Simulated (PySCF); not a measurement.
# Run report: SO2F2, NMR shielding calculation

The run: NMR shielding calculation of SO2F2. Method and program: GIAO PBE0/pcSseg-1 NMR shielding, non-relativistic, IEF-PCM dichloromethane (PySCF 2.14.0).

The geometry comes from this level: PBE0-D3(BJ)/def2-SVP. It belongs to a series of runs on one base structure; here: solvent dichloromethane. Figures and captions count atoms from 1; the log counts them from 0 in places.

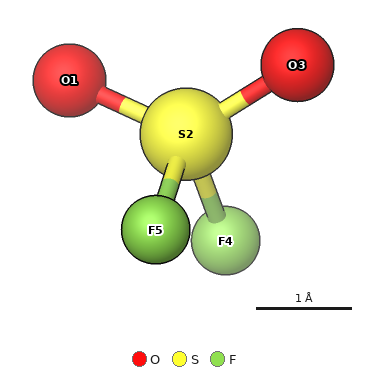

**Figure 1.** The structure (ball-and-stick view, seen at a tilt; atoms are numbered from 1 in the order of the input).

**Input file**
```
{"job": {"kind": "nmr", "xc": "PBE0", "basis": "pcSseg-1", "solvent": "dichloromethane", "pop": false}, "charge": 0, "multiplicity": 1}
O      0.888682    -0.628035    -1.060122
S      0.149425    -0.085218     0.029165
O      0.519555    -0.150889     1.402767
F     -1.338066    -0.587779    -0.101419
F     -0.188644     1.416057    -0.309418
```

The first line tells a small driver script what to run in PySCF; the rest is the geometry in Å.

Machine: 1 CPU thread, shared host.

Command:
```bash
OMP_NUM_THREADS=1 python <driver script> task.json out
```

**The program's output**
```
coarse grid: 5968 points
cycle   1  E = -747.4066814021  dE =  1.574e+00  |g| = 1.216e+00  |ddm| = 2.598e+00
cycle   2  E = -746.9049382429  dE =  5.017e-01  |g| = 2.098e+00  |ddm| = 2.140e+00
cycle   3  E = -747.6588171634  dE = -7.539e-01  |g| = 2.038e-01  |ddm| = 1.422e+00
cycle   4  E = -747.6644363645  dE = -5.619e-03  |g| = 7.771e-02  |ddm| = 1.378e-01
cycle   5  E = -747.6653119235  dE = -8.756e-04  |g| = 4.040e-03  |ddm| = 3.561e-02
cycle   6  E = -747.6653150137  dE = -3.090e-06  |g| = 1.038e-03  |ddm| = 3.996e-03
final grid: 57376 points
cycle   7  E = -747.7292538077  dE = -1.852e-05  |g| = 6.891e-03  |ddm| = 1.276e-02
cycle   8  E = -747.7292437050  dE =  1.010e-05  |g| = 1.028e-02  |ddm| = 8.686e-03
cycle   9  E = -747.7292609082  dE = -1.720e-05  |g| = 1.489e-03  |ddm| = 5.999e-03
cycle  10  E = -747.7292612640  dE = -3.558e-07  |g| = 7.899e-05  |ddm| = 1.030e-03
cycle  11  E = -747.7292612651  dE = -1.161e-09  |g| = 1.862e-05  |ddm| = 5.935e-05
cycle  12  E = -747.7292612652  dE = -2.797e-11  |g| = 1.475e-05  |ddm| = 2.108e-05
```

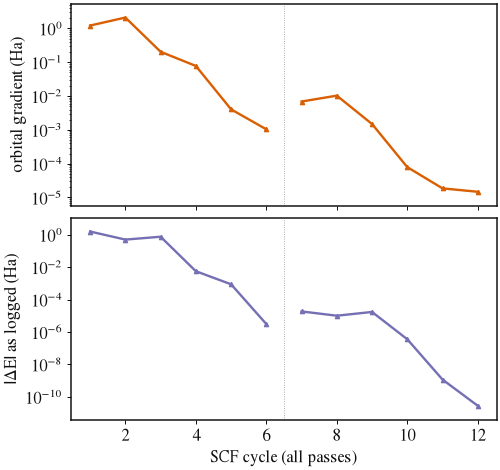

**Figure 2.** Convergence of the self-consistent field: orbital gradient and size of the energy change against the SCF cycle. The dotted line marks the change from a coarse to the final integration grid. The first 6 cycles use a coarse grid, the final grid takes over at cycle 7, and the field converges after 12 cycles in all.

```
converged SCF energy = -747.7292612652

GIAO shielding tensors (ppm)
atom      isotropic    diamagn.    paramagn.     s11        s22        s33       span
  0 O       86.447     396.102    -309.655     18.827     76.847    163.666    144.840
  1 S      181.677    1049.676    -867.999     10.296     25.278    509.456    499.160
  2 O       86.395     396.134    -309.739     18.677     76.727    163.779    145.102
  3 F      105.094     474.135    -369.041    -30.582     -7.016    352.881    383.463
  4 F      104.921     474.142    -369.221    -30.883     -7.296    352.942    383.826
```

**Summary**

```tsv
quantity	value
outcome	converged
total energy	−747.729261 hartree
HOMO	−10.60 eV
LUMO	−0.45 eV
dipole moment	0.92 D
isotropic shielding, O	86.4 to 86.4 ppm
isotropic shielding, S	181.7 ppm
isotropic shielding, F	104.9 to 105.1 ppm
wall time	3.3 s
peak memory	0.42 GiB
```

Hardware: one thread of Arm Neoverse V1. The machine was shared with other jobs.
